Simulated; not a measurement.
SiH3OCl3: several calculations on one system

### Relaxation

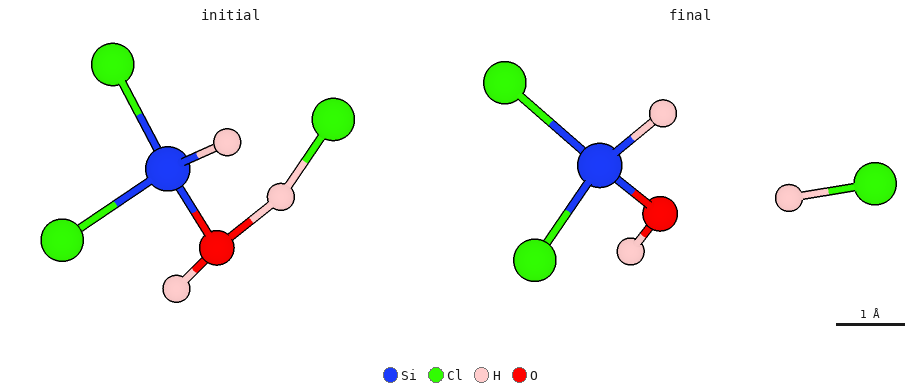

The structure of SiH3OCl3 (started from a transition state, displaced along its imaginary mode) before (left) and after (right) a relaxation, at one scale.

Style: ball-and-stick. Shown at a tilt.

The calculation used RKS PBE0-D4/def2-TZVP.

Input
```yaml
crystal:
  periodic: [false, false, false]
  atoms:
    - {symbol: Si, position_ang: [-0.400918, 0.199145, -0.567134]}
    - {symbol: Cl, position_ang: [2.325186, -0.223964, 0.142273]}
    - {symbol: Cl, position_ang: [-0.263680, -1.585514, -1.524270]}
    - {symbol: Cl, position_ang: [-2.378394, 0.669781, -0.520173]}
    - {symbol: H, position_ang: [0.317163, 1.314195, -1.216296]}
    - {symbol: H, position_ang: [1.184500, -0.174951, 0.931884]}
    - {symbol: O, position_ang: [-0.049509, 0.096752, 1.088384]}
    - {symbol: H, position_ang: [-0.734348, -0.295444, 1.665432]}
basis:
  gaussian: {orbitals: def2-TZVP}
hamiltonian: {xc: pbe0, dispersion: d4}
relax: {f_tol: 0.005, max_steps: 200}
```

Run as
```bash
dft run in.yaml --threads 8 --pin off --events-out ev --progress --plain --max-ram 19148MiB
```

Q: Summarise the run.

A: The energy falls by 69.5 kJ/mol in 28 accepted moves (31 points after the start). Largest force component: 2 eV/Å at the start, 0.0028 eV/Å at the end. The line search rejected the trial steps at points 5, 8, 18 of the run, counted from 0. The forces were under the threshold at step 26 (counted from 0), but the run went on from there. Cl2 moves most after the best rigid fit: 1.54 Å. By element the largest moves are Cl 1.54 Å, H 0.72 Å, O 0.57 Å, Si 0.42 Å. Some distances before and after: Si1–Cl2 2.848 → 4.323 Å, H6–O7 1.273 → 1.929 Å, Cl2–O7 2.576 → 3.219 Å, Cl2–H6 1.388 → 1.292 Å. Among the angles between lasting bonds that change: Cl4–Si1–O7 101.1° → 110.5°, H5–Si1–O7 112.0° → 106.5°, Cl3–Si1–H5 115.1° → 110.6°. Among other motions, groups turn about Si1–O7 by about 20°.

### Relaxation

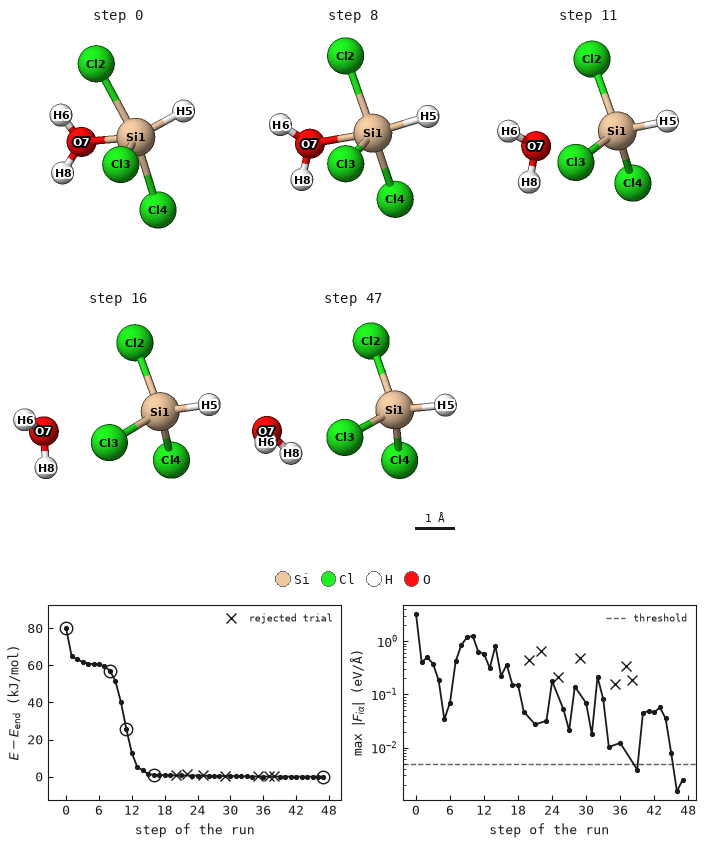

Frames of a relaxation of SiH3OCl3 (started from a transition state, displaced along its imaginary mode), marked on the history of the run. Style: ball-and-stick. Shown from a free direction.

All numbers below come from an electronic-structure code, RKS PBE0-D4/def2-TZVP. Settings: force threshold 0.005 eV/Å; at most 200 steps.

What happens along the run?

Answer. The largest move after the best rigid fit is that of H6, 1.52 Å. Largest moves by element: H 1.52 Å, Cl 1.32 Å, O 1.31 Å, Si 0.72 Å. Some distances before and after: Si1–O7 1.868 → 3.714 Å, Cl2–O7 2.594 → 3.700 Å, Si1–Cl2 2.209 → 2.019 Å, Si1–Cl4 2.159 → 2.037 Å. Bonds break, among them: Si1–O7 (1.87 → 3.71 Å). Bond angles that change, for instance: Cl2–Si1–Cl4 162.3° → 110.3°, Cl2–Si1–H5 91.8° → 110.0°, Cl2–Si1–Cl3 94.0° → 110.3°. The energy falls by 79.9 kJ/mol in 40 accepted moves (47 points after the start). Largest force component: 3.3 eV/Å at the start, 0.0025 eV/Å at the end. The line search rejected the trial steps at points 20, 22, 25, 29, 35, 37, 38 of the run, counted from 0. The forces were under the threshold at step 39 (counted from 0), but the run went on from there. From step 0 to 8: Cl and H atoms move most (0.57 Å), energy −22.8 kJ/mol. From step 8 to 11: Cl atoms move most (0.53 Å), energy −31.6 kJ/mol. From step 11 to 16: O7 moves most (0.68 Å), energy −24.5 kJ/mol. From step 16 to 47: H8 moves most (0.62 Å), energy −1.02 kJ/mol.

| step | E − E(0), kJ/mol | largest force component, eV/Å | note |
| --- | --- | --- | --- |
| 0 | 0.00 | 3.3044 |  |
| 1 | -15.03 | 0.4058 |  |
| 2 | -16.69 | 0.4965 |  |
| 3 | -18.03 | 0.3784 |  |
| 4 | -18.90 | 0.1843 |  |
| 5 | -19.27 | 0.0339 |  |
| 6 | -19.40 | 0.0705 |  |
| 7 | -20.40 | 0.4205 |  |
| 8 | -22.79 | 0.8499 |  |
| 9 | -28.49 | 1.1877 |  |
| 10 | -39.67 | 1.2586 |  |
| 12 | -67.22 | 0.5784 |  |
| 14 | -76.51 | 0.8179 |  |
| 16 | -78.89 | 0.3618 |  |
| 18 | -79.11 | 0.1501 |  |
| 20 | -78.94 | 0.4347 | rejected |
| 22 | -78.36 | 0.6577 | rejected |
| 24 | -79.34 | 0.1776 |  |
| 26 | -79.44 | 0.0524 |  |
| 28 | -79.56 | 0.1402 |  |
| 29 | -79.37 | 0.4746 | rejected |
| 31 | -79.69 | 0.0178 |  |
| 33 | -79.78 | 0.0819 |  |
| 35 | -79.83 | 0.1541 | rejected |
| 37 | -79.67 | 0.3374 | rejected |
| 39 | -79.85 | 0.0039 |  |
| 41 | -79.88 | 0.0493 |  |
| 43 | -79.90 | 0.0570 |  |
| 45 | -79.90 | 0.0078 |  |
| 47 | -79.91 | 0.0025 |  |

### Reaction

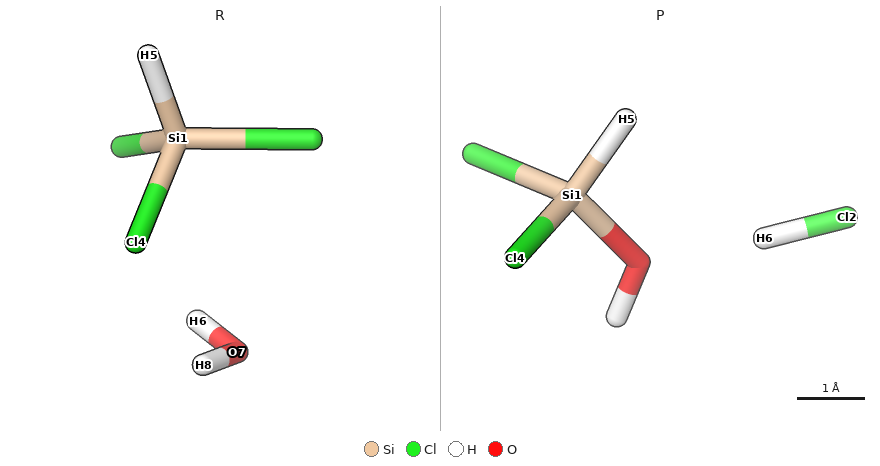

Reactant (R) and product (P) of one elementary step of SiH$_{3}$OCl$_{3}$. The picture is a stick view, seen from a free direction.

Stationary points at PBE0-D4/def2-TZVP, single-point energies with CAM-B3LYP-D4, B97M-V, PBE-QIDH (def2-TZVPP where no basis is named). The energies are electronic, without zero-point or thermal terms, and both ends are the minima reached downhill from the saddle, with any fragments still in contact.

R:
```xyz
8

Si    0.1207    0.5143   -1.2848
Cl    1.8515    1.1486   -0.4608
Cl    0.0215   -1.5197   -1.2420
Cl   -1.4689    1.2784   -0.2660
H     0.0379    0.9577   -2.6827
H     0.0102   -1.4708    1.6345
O     0.1103   -0.7158    2.2194
H    -0.6833   -0.1928    2.0825
```

P:
```xyz
8

Si   -0.7483    0.0580   -0.7538
Cl    3.0031    0.5241    1.3425
Cl   -1.2881   -1.6454   -1.7262
Cl   -2.4220    1.1747   -0.4528
H     0.2387    0.8080   -1.5363
H     1.7798    0.1739    1.1199
O    -0.0357   -0.2995    0.6732
H    -0.5274   -0.7938    1.3336
```

What is the transition state like, and how high is the barrier?

Counted by bonded pieces, R holds H₂O + SiHCl₃ and P holds HCl + SiH₂Cl₂O. From R over the saddle to P, bonds form: Si1–O7 (3.71 → 1.77 → 1.63 Å), Cl2–H6 (3.83 → 1.72 → 1.29 Å). Bonds break: Si1–Cl2 (2.02 → 2.53 → 4.32 Å), H6–O7 (0.96 → 1.08 → 1.93 Å). The saddle has one imaginary mode, 310i cm⁻¹. With CAM-B3LYP-D4 the barrier is 19.7 kcal/mol from R and 26.7 kcal/mol from P, and P lies 7.0 kcal/mol below R.

```
       level  barrier from R (kcal/mol)  barrier from P (kcal/mol)  P less R (kcal/mol)
CAM-B3LYP-D4                       19.7                       26.7                 −7.0
      B97M-V                       21.2                       26.2                 −4.9
    PBE-QIDH                       19.7                       24.8                 −5.1
```

Saddle geometry:

```xyz
8

Si   -0.2149    0.1874   -0.6164
Cl    2.2172   -0.1998   -0.0468
Cl   -0.2774   -1.6109   -1.5544
Cl   -2.2547    0.6383   -0.4745
H     0.2949    1.3736   -1.2971
H     0.9967   -0.1828    1.1657
O    -0.0393    0.1109    1.1451
H    -0.7226   -0.3167    1.6785
```

The saddle point in the same view, with dashed sticks for the bonds that form or break:

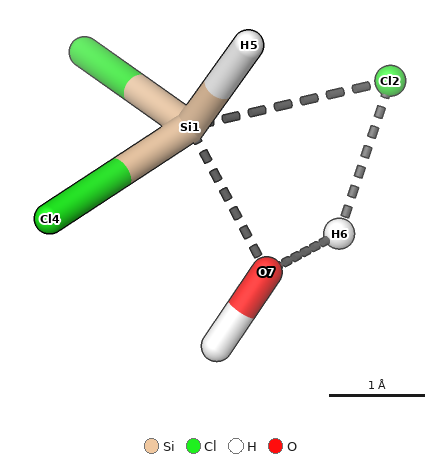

Limits of the set-up: the start holds two separate molecules, 2.9 Å apart at their closest, whose relative position is a soft coordinate.

Cost: 14 timed runs behind this (inputs of 8 atoms) took 1.6 to 81 s of wall time each (median 3.6 s), on 8 threads of Arm Neoverse V2. Among them: CAM-B3LYP-D4/def2-TZVPP (3 runs), 1.6 to 2.1 s each; B97M-V/def2-TZVPP (3 runs), 3.4 to 4 s each; PBE0-D4/def2-TZVP vibrational analysis (3 runs), 52 to 61 s each; PBE0-D4/def2-TZVP (2 runs), 51 to 81 s each. The times give a sense of scale, and aren't a controlled comparison. The hosts were shared, so the times are rough. The program was a development build.
